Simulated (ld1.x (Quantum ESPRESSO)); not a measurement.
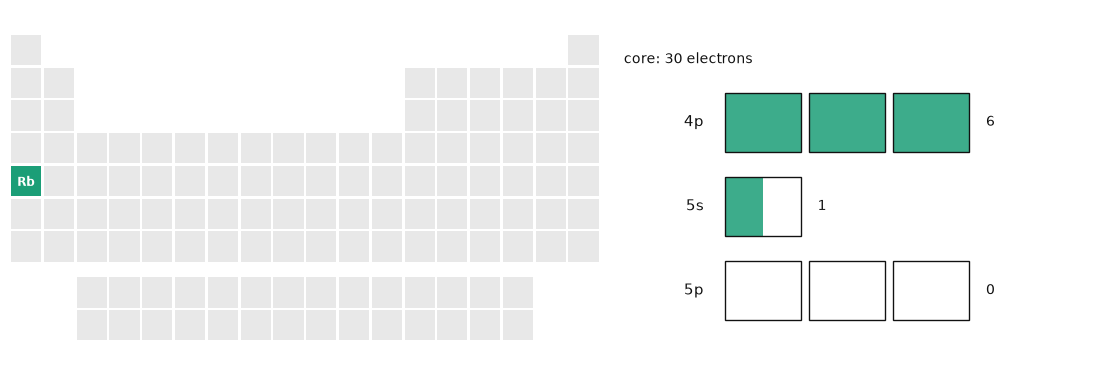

Left, the place of rubidium in the periodic table; right, the valence shells of the reference configuration: a box for each of the 2l + 1 orbitals, shaded by the share of the shell that is filled, with the electron count at the right.

Run report: Rb, pseudopotential generation (part 1 of 2)

- system: rubidium (Rb, Z = 37), core [Ar] 3d10 4s2, reference valence 4p6 5s1 5p0, valence charge 7.
- method: TM potential, LDA (PZ), scalar-relativistic, made with ld1.x (Quantum ESPRESSO) 7.5

**Input**
```
 &input
   title='Rb', zed=37., rel=1, dft='PZ', iswitch=3,
   config='[Kr] 4d-2 5s1 5p0',
   nld=3, rlderiv=3.20, eminld=-3.0, emaxld=5.0, deld=0.02
 /
 &inputp
   pseudotype=2, tm=.true., lloc=-1, rcloc=2.70,
   nlcc=.false.,
   file_pseudopw='Rb.UPF', file_wfcaegen='ae.wfc', file_wfcncgen='nc.wfc', file_beta='beta', file_chi='chi'
 /
3
5S  1  0   1.00   0.00  2.95  2.95  0.0
4P  2  1   6.00   0.00  2.70  2.70  0.0
4D  3  2  -2.00   0.35  2.20  2.20  0.0
 &test
   configts(1)='4p6 5s1 5p0'
 /
```

**Input of the test run**
```
 &input
   title='Rb', zed=37., rel=1, dft='PZ', iswitch=2,
   config='[Kr] 4d-2 5s1 5p0'
 /
 &test
   file_pseudo='Rb.UPF', nconf=7,
   configts(1)='4p6 5s1 5p0',
   configts(2)='4p6 5s0 5p0',
   configts(3)='4p6 5s0.5 5p0',
   configts(4)='4p6 5s0 5p1',
   configts(5)='4p5 5s1 5p0',
   configts(6)='4p6 5s1 5p0', lsdts(6)=1,
   configts(7)='4p6 5s0.5 5p0', lsdts(7)=1
 /
```

Hardware: 1 CPU thread, shared host.

Launched with:
```bash
ld1.x < Rb.in > Rb.out
```

**Output**
```
     Program LD1 v.7.5
     --------------------------- All-electron run ----------------------------

     Rb
     scalar relativistic calculation

     atomic number is 37.00
     dft =PZ   lsd =0 sic =0 latt =0  beta=0.20 tr2=1.0E-14
     Exchange-correlation= PZ
                           (   1   1   0   0   0   0   0)
     mesh =1219 r(mesh) = 100.89517 a.u. xmin = -7.00 dx = 0.01250
     1 Ry =  13.60569312 eV, c = 137.03599908

     n l     nl                  e(Ry)          e(Ha)          e(eV)
     1 0     1S 1( 2.00)     -1103.2225      -551.6112    -15010.1062
     2 0     2S 1( 2.00)      -147.4005       -73.7002     -2005.4859
     2 1     2P 1( 6.00)      -130.7875       -65.3938     -1779.4551
     3 0     3S 1( 2.00)       -21.8290       -10.9145      -296.9989
     3 1     3P 1( 6.00)       -16.5019        -8.2509      -224.5192
     4 0     4S 1( 2.00)        -2.3494        -1.1747       -31.9658
     4 1     4P 1( 6.00)        -1.1783        -0.5891       -16.0309
     3 2     3D 1(10.00)        -7.6595        -3.8298      -104.2131
     5 0     5S 1( 1.00)        -0.1739        -0.0869        -2.3654
     5 1     5P 1( 0.00)        -0.0577        -0.0288        -0.7847

     final scf error:  6.6E-15 reached in  29 iterations

     Etot =   -5955.288193 Ry,   -2977.644097 Ha,  -81025.823617 eV

     Ekin =    6097.211795 Ry,    3048.605897 Ha,   82956.792582 eV
     Encl =  -14359.608526 Ry,   -7179.804263 Ha, -195372.426970 eV
     Eh   =    2501.230172 Ry,    1250.615086 Ha,   34030.970149 eV
     Exc  =    -194.121634 Ry,     -97.060817 Ha,   -2641.159379 eV

     normalization and overlap integrals

     s(1S/1S) =  1.000000  <r> =   0.0403  <r2> =    0.0022  r(max) =   0.0264
     s(2S/2S) =  1.000000  <r> =   0.1781  <r2> =    0.0374  r(max) =   0.1498
     s(2P/2P) =  1.000000  <r> =   0.1552  <r2> =    0.0295  r(max) =   0.1196
     s(3S/3S) =  1.000000  <r> =   0.5116  <r2> =    0.3008  r(max) =   0.4500
     s(3P/3P) =  1.000000  <r> =   0.5195  <r2> =    0.3156  r(max) =   0.4444
     s(4S/4S) =  1.000000  <r> =   1.4531  <r2> =    2.4123  r(max) =   1.2543
     s(4P/4P) =  1.000000  <r> =   1.7284  <r2> =    3.4790  r(max) =   1.4213
     s(3D/3D) =  1.000000  <r> =   0.5257  <r2> =    0.3388  r(max) =   0.3922
     s(5S/5S) =  1.000000  <r> =   5.1150  <r2> =   30.0830  r(max) =   4.2168
     s(5P/5P) =  1.000000  <r> =   7.3659  <r2> =   62.6738  r(max) =   6.1354

     ------------------------ End of All-electron run ------------------------

     --------------------- Generating NC pseudopotential ---------------------

      Generating local potential from pseudized AE potential:
      Matching radius rcloc =   2.7000

      Local pseudo, rcloc= 2.689 Estimated cut-off energy=     3.42 Ry

      Wfc   5S  rcut= 2.972  Using Troullier-Martins method

      Wfc   4P  rcut= 2.689  Using Troullier-Martins method

      Wfc   4D  rcut= 2.201  Using Troullier-Martins method

     ------------------- End of pseudopotential generation -------------------

     --------------------------- All-electron run ----------------------------

     Rb
     scalar relativistic calculation

     atomic number is 37.00
     dft =PZ   lsd =0 sic =0 latt =0  beta=0.20 tr2=1.0E-14
     Exchange-correlation= PZ
                           (   1   1   0   0   0   0   0)
     mesh =1219 r(mesh) = 100.89517 a.u. xmin = -7.00 dx = 0.01250
     1 Ry =  13.60569312 eV, c = 137.03599908

     n l     nl                  e(Ry)          e(Ha)          e(eV)
     1 0     1S 1( 2.00)     -1103.2225      -551.6112    -15010.1062
     2 0     2S 1( 2.00)      -147.4005       -73.7002     -2005.4859
     2 1     2P 1( 6.00)      -130.7875       -65.3938     -1779.4551
     3 0     3S 1( 2.00)       -21.8290       -10.9145      -296.9989
     3 1     3P 1( 6.00)       -16.5019        -8.2509      -224.5192
     4 0     4S 1( 2.00)        -2.3494        -1.1747       -31.9658
     4 1     4P 1( 6.00)        -1.1783        -0.5891       -16.0309
     3 2     3D 1(10.00)        -7.6595        -3.8298      -104.2131
     5 0     5S 1( 1.00)        -0.1739        -0.0869        -2.3654
     5 1     5P 1( 0.00)        -0.0577        -0.0288        -0.7847

     final scf error:  6.6E-15 reached in  29 iterations

     Etot =   -5955.288193 Ry,   -2977.644097 Ha,  -81025.823617 eV

     Ekin =    6097.211795 Ry,    3048.605897 Ha,   82956.792582 eV
     Encl =  -14359.608526 Ry,   -7179.804263 Ha, -195372.426970 eV
     Eh   =    2501.230172 Ry,    1250.615086 Ha,   34030.970149 eV
     Exc  =    -194.121634 Ry,     -97.060817 Ha,   -2641.159379 eV

     normalization and overlap integrals

     s(1S/1S) =  1.000000  <r> =   0.0403  <r2> =    0.0022  r(max) =   0.0264
     s(2S/2S) =  1.000000  <r> =   0.1781  <r2> =    0.0374  r(max) =   0.1498
     s(2P/2P) =  1.000000  <r> =   0.1552  <r2> =    0.0295  r(max) =   0.1196
     s(3S/3S) =  1.000000  <r> =   0.5116  <r2> =    0.3008  r(max) =   0.4500
     s(3P/3P) =  1.000000  <r> =   0.5195  <r2> =    0.3156  r(max) =   0.4444
     s(4S/4S) =  1.000000  <r> =   1.4531  <r2> =    2.4123  r(max) =   1.2543
     s(4P/4P) =  1.000000  <r> =   1.7284  <r2> =    3.4790  r(max) =   1.4213
     s(3D/3D) =  1.000000  <r> =   0.5257  <r2> =    0.3388  r(max) =   0.3922
     s(5S/5S) =  1.000000  <r> =   5.1150  <r2> =   30.0830  r(max) =   4.2168
     s(5P/5P) =  1.000000  <r> =   7.3659  <r2> =   62.6738  r(max) =   6.1354

     ------------------------ End of All-electron run ------------------------

     Computing logarithmic derivative in   3.18309
     Computing logarithmic derivative in   3.18309
     Computing the partial wave expansion
     R is outside the sphere for l=    0 j= 0.00
     R is outside the sphere for l=    1 j= 0.00
     R is outside the sphere for l=    2 j= 0.00

     ---------------------- Testing the pseudopotential ----------------------

     Rb
     scalar relativistic calculation

     atomic number is 37.00   valence charge is  7.00
     dft =PZ   lsd =0 sic =0 latt =0  beta=0.20 tr2=1.0E-14
     mesh =1219 r(mesh) = 100.89517 xmin = -7.00 dx = 0.01250

     n l     nl             e AE (Ry)        e PS (Ry)    De AE-PS (Ry)
     2 1     4P   1( 6.00)       -1.17825       -1.17825        0.00000
     1 0     5S   1( 1.00)       -0.17385       -0.17385       -0.00000
     3 1     5P   1( 0.00)       -0.05767       -0.05766       -0.00001

     eps = 1.1E-16  iter =  6

     Etot =   -5955.288193 Ry,   -2977.644097 Ha,  -81025.823617 eV
     Etotps =   -27.516218 Ry,     -13.758109 Ha,    -374.377215 eV

     Ekin =      11.698466 Ry,       5.849233 Ha,     159.165737 eV
     Encl =     -52.580317 Ry,     -26.290158 Ha,    -715.391655 eV
     Ehrt =      21.742480 Ry,      10.871240 Ha,     295.821517 eV
     Ecxc =      -4.800431 Ry,      -2.400215 Ha,     -65.313187 eV
     Epseu=      -3.576417 Ry,      -1.788208 Ha,     -48.659627 eV

     ---------------------- End of pseudopotential test ----------------------
```

**Output of the test run (extracts)**
```
     ---------------------- Testing the pseudopotential ----------------------

     Rb
     scalar relativistic calculation

     atomic number is 37.00   valence charge is  7.00
     dft =PZ   lsd =0 sic =0 latt =0  beta=0.20 tr2=1.0E-14
     mesh =1219 r(mesh) = 100.89517 xmin = -7.00 dx = 0.01250

     n l     nl             e AE (Ry)        e PS (Ry)    De AE-PS (Ry)
     2 1     4P   1( 6.00)       -1.17825       -1.17825        0.00000
     1 0     5S   1( 1.00)       -0.17385       -0.17385       -0.00000
     3 1     5P   1( 0.00)       -0.05767       -0.05766       -0.00001

     eps = 7.5E-16  iter =  6

     Etot =   -5955.288193 Ry,   -2977.644097 Ha,  -81025.823617 eV
     Etotps =   -27.516218 Ry,     -13.758109 Ha,    -374.377216 eV

     Ekin =      11.698466 Ry,       5.849233 Ha,     159.165736 eV
     Encl =     -52.580317 Ry,     -26.290158 Ha,    -715.391657 eV
     Ehrt =      21.742481 Ry,      10.871240 Ha,     295.821519 eV
     Ecxc =      -4.800431 Ry,      -2.400215 Ha,     -65.313187 eV
     Epseu=      -3.576417 Ry,      -1.788208 Ha,     -48.659626 eV

     ---------------------- End of pseudopotential test ----------------------

     ---------------------- Testing the pseudopotential ----------------------

     Rb
     scalar relativistic calculation

     atomic number is 37.00   valence charge is  7.00
     dft =PZ   lsd =0 sic =0 latt =0  beta=0.20 tr2=1.0E-14
     mesh =1219 r(mesh) = 100.89517 xmin = -7.00 dx = 0.01250

     n l     nl             e AE (Ry)        e PS (Ry)    De AE-PS (Ry)
     2 1     4P   1( 6.00)       -1.60172       -1.59922       -0.00250
     1 0     5S   1( 0.00)       -0.44245       -0.44037       -0.00208
     3 1     5P   1( 0.00)       -0.25726       -0.25667       -0.00060

     eps = 6.1E-15  iter =  5

     Etot =   -5954.973836 Ry,   -2977.486918 Ha,  -81021.546567 eV
     Etotps =   -27.202088 Ry,     -13.601044 Ha,    -370.103258 eV
     dEtot_ae =       0.314357 Ry
     dEtot_ps =       0.314130 Ry,   Delta E=       0.000227 Ry

     Ekin =      11.729043 Ry,       5.864521 Ha,     159.581754 eV
     Encl =     -49.605328 Ry,     -24.802664 Ha,    -674.914874 eV
     Ehrt =      19.012678 Ry,       9.506339 Ha,     258.680667 eV
     Ecxc =      -4.587682 Ry,      -2.293841 Ha,     -62.418587 eV
     Epseu=      -3.750799 Ry,      -1.875399 Ha,     -51.032219 eV

     ---------------------- End of pseudopotential test ----------------------

     ---------------------- Testing the pseudopotential ----------------------

     Rb
     scalar relativistic calculation

     atomic number is 37.00   valence charge is  7.00
     dft =PZ   lsd =0 sic =0 latt =0  beta=0.20 tr2=1.0E-14
     mesh =1219 r(mesh) = 100.89517 xmin = -7.00 dx = 0.01250

     n l     nl             e AE (Ry)        e PS (Ry)    De AE-PS (Ry)
     2 1     4P   1( 6.00)       -1.37686       -1.37722        0.00035
     1 0     5S   1( 0.50)       -0.31542       -0.31547        0.00005
     3 1     5P   1( 0.00)       -0.17061       -0.17079        0.00019

     eps = 9.4E-16  iter =  7

     Etot =   -5955.166259 Ry,   -2977.583130 Ha,  -81024.164621 eV
     Etotps =   -27.394231 Ry,     -13.697116 Ha,    -372.717504 eV
     dEtot_ae =       0.121934 Ry
     dEtot_ps =       0.121987 Ry,   Delta E=      -0.000053 Ry

     Ekin =      11.708749 Ry,       5.854374 Ha,     159.305646 eV
     Encl =     -51.174296 Ry,     -25.587148 Ha,    -696.261773 eV
     Ehrt =      20.410316 Ry,      10.205158 Ha,     277.696495 eV
     Ecxc =      -4.691930 Ry,      -2.345965 Ha,     -63.836956 eV
     Epseu=      -3.647070 Ry,      -1.823535 Ha,     -49.620915 eV

     ---------------------- End of pseudopotential test ----------------------

     ---------------------- Testing the pseudopotential ----------------------

     Rb
     scalar relativistic calculation

     atomic number is 37.00   valence charge is  7.00
     dft =PZ   lsd =0 sic =0 latt =0  beta=0.20 tr2=1.0E-14
     mesh =1219 r(mesh) = 100.89517 xmin = -7.00 dx = 0.01250

     n l     nl             e AE (Ry)        e PS (Ry)    De AE-PS (Ry)
     2 1     4P   1( 6.00)       -1.28372       -1.28134       -0.00238
     1 0     5S   1( 0.00)       -0.22397       -0.22369       -0.00029
     3 1     5P   1( 1.00)       -0.10072       -0.10067       -0.00005

     eps = 7.0E-15  iter = 12

     Etot =   -5955.169095 Ry,   -2977.584547 Ha,  -81024.203200 eV
     Etotps =   -27.397173 Ry,     -13.698587 Ha,    -372.757530 eV
     dEtot_ae =       0.119098 Ry
     dEtot_ps =       0.119045 Ry,   Delta E=       0.000054 Ry

     Ekin =      11.880169 Ry,       5.940085 Ha,     161.637936 eV
     Encl =     -51.850125 Ry,     -25.925062 Ha,    -705.456889 eV
     Ehrt =      21.057712 Ry,      10.528856 Ha,     286.504763 eV
     Ecxc =      -4.731964 Ry,      -2.365982 Ha,     -64.381653 eV
     Epseu=      -3.752965 Ry,      -1.876482 Ha,     -51.061686 eV

     ---------------------- End of pseudopotential test ----------------------

     ---------------------- Testing the pseudopotential ----------------------

     Rb
     scalar relativistic calculation

     atomic number is 37.00   valence charge is  7.00
     dft =PZ   lsd =0 sic =0 latt =0  beta=0.20 tr2=1.0E-14
     mesh =1219 r(mesh) = 100.89517 xmin = -7.00 dx = 0.01250

     n l     nl             e AE (Ry)        e PS (Ry)    De AE-PS (Ry)
     2 1     4P   1( 5.00)       -1.96503       -2.49586        0.53083  !
     1 0     5S   1( 1.00)       -0.60974       -0.67713        0.06739  !
     3 1     5P   1( 0.00)       -0.39834       -0.32356       -0.07478  !

     eps = 4.2E-16  iter = 15

     Etot =   -5953.727235 Ry,   -2976.863618 Ha,  -81004.585703 eV
     Etotps =   -25.838141 Ry,     -12.919070 Ha,    -351.545816 eV
     dEtot_ae =       1.560958 Ry
     dEtot_ps =       1.678077 Ry,   Delta E=      -0.117119 Ry

     Ekin =       9.996513 Ry,       4.998257 Ha,     136.009491 eV
     Encl =     -42.523556 Ry,     -21.261778 Ha,    -578.562449 eV
     Ehrt =      13.841085 Ry,       6.920543 Ha,     188.317556 eV
     Ecxc =      -3.784927 Ry,      -1.892463 Ha,     -51.496551 eV
     Epseu=      -3.367257 Ry,      -1.683628 Ha,     -45.813863 eV

     ---------------------- End of pseudopotential test ----------------------
```

(Continued in part 2.) Outcome of the run: generated, with a ghost state.

Time and hardware: the run behind this took 1.9 s on one thread (processor not recorded).
